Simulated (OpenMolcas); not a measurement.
# Run report: C3H2F4, single-point calculation (part 1 of 2)

The run: single-point calculation of C3H2F4, SMILES C=C(F)C(F)(F)F. Method and program: MP2/def2-SVP, RHF (OpenMolcas 26.06).

The geometry comes from this level: PBE0-D4/def2-TZVP.

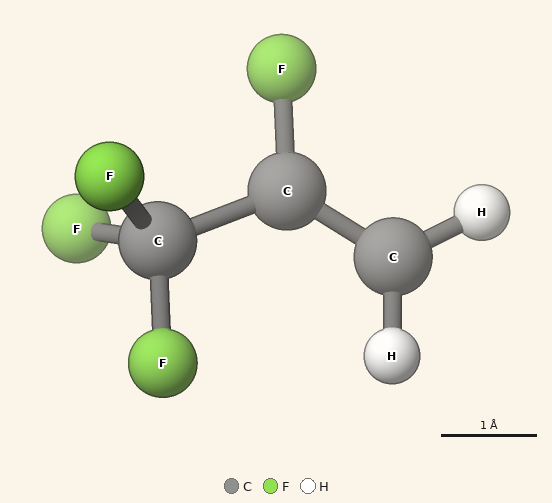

*The structure as given in the input (ball-and-stick view, seen at a tilt).*

Bond lengths as drawn: C–C 1.32 to 1.51 Å, C–F 1.33 to 1.34 Å and C–H 1.08 Å.

## The input
```
&GATEWAY
 BASLIB=$CurrDir
 COORD
 9
 angstrom
 C        0.141300      -0.942200       1.073600
 C       -0.034700      -0.525700      -0.161700
 F       -0.225800      -1.353100      -1.186000
 C       -0.050500       0.909300      -0.615200
 F       -1.218900       1.216800      -1.184200
 F        0.143300       1.739700       0.407600
 F        0.905600       1.134000      -1.519800
 H        0.136100      -1.999400       1.302000
 H        0.292200      -0.225700       1.866800
 BASIS=def2-SVP
 GROUP=NoSym

&SEWARD

&SCF
 THRESHOLDS=1e-10 1e-07 1e-07 1e-05
 PRORBITALS=1 1

&MBPT2
 FROZEN=7
```

Command:
```bash
export MOLCAS_MEM=1860
pymolcas calc.input > calc.log
```

## What the program printed
```
--- Start Module: gateway ---

                                              &GATEWAY

                       available to each process: 1.9 GB of memory, 1 thread

 Basis Set     1 Label: C.DEF2-SVP
 Basis set is read from library:.
 basistype.tbl is not found

 Basis Set     2 Label: F.DEF2-SVP
 Basis set is read from library:.
 basistype.tbl is not found

 Basis Set     3 Label: C.DEF2-SVP
 Basis set is read from library:.
 basistype.tbl is not found

 Basis Set     4 Label: F.DEF2-SVP
 Basis set is read from library:.
 basistype.tbl is not found

 Basis Set     5 Label: H.DEF2-SVP
 Basis set is read from library:.
 basistype.tbl is not found

++    Symmetry information:
      ---------------------

                    Character Table for C1

                             E
                    a        1  x, y, xy, Rz, z, xz, Ry, yz, Rx, I
--

++    Basis set information:
      ----------------------

      Basis set label: C.DEF2-SVP.........

      Electronic valence basis set:
      ------------------
      Associated Effective Charge   6.000000 au
      Associated Actual Charge      6.000000 au
      Nuclear Model: Point charge

      Shell  nPrim  nBasis  Cartesian Spherical Contaminant
         s       7       3        X
         p       4       2        X
         d       1       1                 X

      Basis set label: F.DEF2-SVP.........

      Electronic valence basis set:
      ------------------
      Associated Effective Charge   9.000000 au
      Associated Actual Charge      9.000000 au
      Nuclear Model: Point charge

      Shell  nPrim  nBasis  Cartesian Spherical Contaminant
         s       7       3        X
         p       4       2        X
         d       1       1                 X

      Basis set label: C.DEF2-SVP.........

      Electronic valence basis set:
      ------------------
      Associated Effective Charge   6.000000 au
      Associated Actual Charge      6.000000 au
      Nuclear Model: Point charge

      Shell  nPrim  nBasis  Cartesian Spherical Contaminant
         s       7       3        X
         p       4       2        X
         d       1       1                 X

      Basis set label: F.DEF2-SVP.........

      Electronic valence basis set:
      ------------------
      Associated Effective Charge   9.000000 au
      Associated Actual Charge      9.000000 au
      Nuclear Model: Point charge

      Shell  nPrim  nBasis  Cartesian Spherical Contaminant
         s       7       3        X
         p       4       2        X
         d       1       1                 X

      Basis set label: H.DEF2-SVP.........

      Electronic valence basis set:
      ------------------
      Associated Effective Charge   1.000000 au
      Associated Actual Charge      1.000000 au
      Nuclear Model: Point charge

      Shell  nPrim  nBasis  Cartesian Spherical Contaminant
         s       4       2        X
         p       1       1        X
--

++    Molecular structure info:
      -------------------------

                    ************************************************
                    **** Cartesian Coordinates / bohr, angstrom ****
                    ************************************************

     Center  Label                x              y              z                     x              y              z
        1      C1               0.267018      -1.780500       2.028810              0.141300      -0.942200       1.073600
        2      C2              -0.065573      -0.993429      -0.305569             -0.034700      -0.525700      -0.161700
        3      F3              -0.426700      -2.556988      -2.241215             -0.225800      -1.353100      -1.186000
        4      C4              -0.095431       1.718328      -1.162560             -0.050500       0.909300      -0.615200
        5      F5              -2.303387       2.299419      -2.237814             -1.218900       1.216800      -1.184200
        6      F6               0.270798       3.287557       0.770252              0.143300       1.739700       0.407600
        7      F7               1.711336       2.142949      -2.872006              0.905600       1.134000      -1.519800
        8      H8               0.257192      -3.778318       2.460423              0.136100      -1.999400       1.302000
        9      H9               0.552178      -0.426511       3.527741              0.292200      -0.225700       1.866800

                    ***************************************
                    *    InterNuclear Distances / bohr    *
                    ***************************************

               1 C1            2 C2            3 F3            4 C4            5 F5            6 F6
    1 C1       0.000000
    2 C2       2.485844        0.000000
    3 F3       4.395144        2.514330        0.000000
    4 C4       4.749527        2.844108        4.421715        0.000000
    5 F5       6.438695        4.425407        5.206405        2.523669        0.000000
    6 F6       5.221990        4.426892        6.611667        2.516419        4.080601        0.000000
    7 F7       6.441856        4.425028        5.201780        2.523275        4.067516        4.080603
    8 H8       2.043934        3.938337        4.905585        6.592683        8.097462        7.265222
    9 H9       2.039950        3.923936        6.227197        5.197947        6.987601        4.634352

               7 F7            8 H8            9 H9
    7 F7       0.000000
    8 H8       8.100046        0.000000
    9 H9       6.993034        3.529985        0.000000

                    *******************************************
                    *    InterNuclear Distances / angstrom    *
                    *******************************************

               1 C1            2 C2            3 F3            4 C4            5 F5            6 F6
    1 C1       0.000000
    2 C2       1.315452        0.000000
    3 F3       2.325810        1.330526        0.000000
    4 C4       2.513341        1.505037        2.339871        0.000000
    5 F5       3.407211        2.341825        2.755111        1.335468        0.000000
    6 F6       2.763358        2.342610        3.498744        1.331631        2.159361        0.000000
    7 F7       3.408883        2.341624        2.752663        1.335260        2.152437        2.159362
    8 H8       1.081603        2.084078        2.595924        3.488698        4.284992        3.844590
    9 H9       1.079495        2.076458        3.295291        2.750635        3.697679        2.452393

               7 F7            8 H8            9 H9
    7 F7       0.000000
    8 H8       4.286360        0.000000
    9 H9       3.700554        1.867988        0.000000

                    **************************************
                    *    Valence Bond Angles / degree    *
                    **************************************
                          Atom centers                 Phi
                      2 C2       1 C1       8 H8       120.47
                      2 C2       1 C1       9 H9       119.91
                      8 H8       1 C1       9 H9       119.62
                      1 C1       2 C2       3 F3       123.04
                      1 C1       2 C2       4 C4       125.89
                      3 F3       2 C2       4 C4       111.07
                      2 C2       4 C4       5 F5       110.92
                      2 C2       4 C4       6 F6       111.20
                      2 C2       4 C4       7 F7       110.92
                      5 F5       4 C4       6 F6       108.12
                      5 F5       4 C4       7 F7       107.40
                      6 F6       4 C4       7 F7       108.13

           ***************************************************************
           *              Valence Dihedral Angles / degree               *
           ***************************************************************
                    Atom centers                       Phi1     Phi2     Theta
           3 F3       2 C2       1 C1       8 H8        123.04   120.47     0.00
           3 F3       2 C2       1 C1       9 H9        123.04   119.91  -180.00
           4 C4       2 C2       1 C1       8 H8        125.89   120.47   179.97
           4 C4       2 C2       1 C1       9 H9        125.89   119.91    -0.03
           1 C1       2 C2       4 C4       5 F5        125.89   110.92  -120.21
           1 C1       2 C2       4 C4       6 F6        125.89   111.20     0.15
           1 C1       2 C2       4 C4       7 F7        125.89   110.92   120.52
           3 F3       2 C2       4 C4       5 F5        111.07   110.92    59.77
           3 F3       2 C2       4 C4       6 F6        111.07   111.20  -179.87
           3 F3       2 C2       4 C4       7 F7        111.07   110.92   -59.50
--

            Nuclear Potential Energy            334.19603623 au

--- Stop Module: gateway /rc=_RC_ALL_IS_WELL_ ---

--- Start Module: seward ---

                                              &SEWARD

                       available to each process: 1.9 GB of memory, 1 thread

               SEWARD will generate:
                  Multipole Moment integrals up to order  2
                  Kinetic Energy integrals
                  Nuclear Attraction integrals (point charge)
                  One-Electron Hamiltonian integrals
                  Velocity integrals
                  Orbital angular momentum around ( -0.1063   0.7137  -0.9847 )
                  Velocity quadrupole around ( -0.1063   0.7137  -0.9847 )
                  Two-Electron Repulsion integrals

                   Integrals are discarded if absolute value <: 1.00E-14
                   Integral cutoff threshold is set to       <: 1.00E-16

            Nuclear Potential Energy            334.19603623 au

      Basis set specifications :
      Symmetry species         a
      Basis functions          108

--- Stop Module: seward /rc=_RC_ALL_IS_WELL_ ---
--- Module seward spent 8 seconds ---

--- Start Module: scf ---

                                                &SCF

                       available to each process: 1.9 GB of memory, 1 thread

++    Input section:
      --------------

      Header of the integral files:

      Cartesian coordinates in angstrom:
      -----------------------------------------------------
      No.  Label        X            Y            Z
      -----------------------------------------------------
       1   C1         0.14130000  -0.94220000   1.07360000
       2   C2        -0.03470000  -0.52570000  -0.16170000
       3   F3        -0.22580000  -1.35310000  -1.18600000
       4   C4        -0.05050000   0.90930000  -0.61520000
       5   F5        -1.21890000   1.21680000  -1.18420000
       6   F6         0.14330000   1.73970000   0.40760000
       7   F7         0.90560000   1.13400000  -1.51980000
       8   H8         0.13610000  -1.99940000   1.30200000
       9   H9         0.29220000  -0.22570000   1.86680000
      -----------------------------------------------------
      Nuclear repulsion energy =  334.19603623
--

++    Orbital specifications:
      -----------------------

      Symmetry species               1
                                     a
      Frozen orbitals                0
      Occupied orbitals             28
      Secondary orbitals            80
      Deleted orbitals               0
      Total number of orbitals     108
      Number of basis functions    108
--

      Molecular charge                           0.000

++    Optimization specifications:
      ----------------------------

      SCF Algorithm: Conventional
      Minimized density differences are used
      Number of density matrices in core                 5
      Maximum number of NDDO SCF iterations            400
      Maximum number of HF SCF iterations              400
      Threshold for SCF energy change             1.00E-10
      Threshold for density matrix                1.00E-07
      Threshold for Fock matrix                   1.00E-07
      Threshold for linear dependence             1.00E-09
      Threshold at which DIIS is turned on        1.50E-01
      Maximum depth in the DIIS procedure                5
      Maximum depth in the BFGS Hessian update          30
      Threshold at which QNR/C2DIIS is turned on  7.50E-02
      Threshold for Norm(delta) (QNR/C2DIIS)      1.00E-05
      All orbitals punched on: SCFORB
--

      Input vectors read from INPORB
      Orbital file label: *Guess orbitals

++ Convergence information
                                   SCF        iterations: Energy and convergence statistics
```

The OpenMolcas run behind this (9 atoms in its input) needed 26 s (wall time) on one thread of AMD EPYC 7R43 (Zen 3). The host was shared with other jobs.
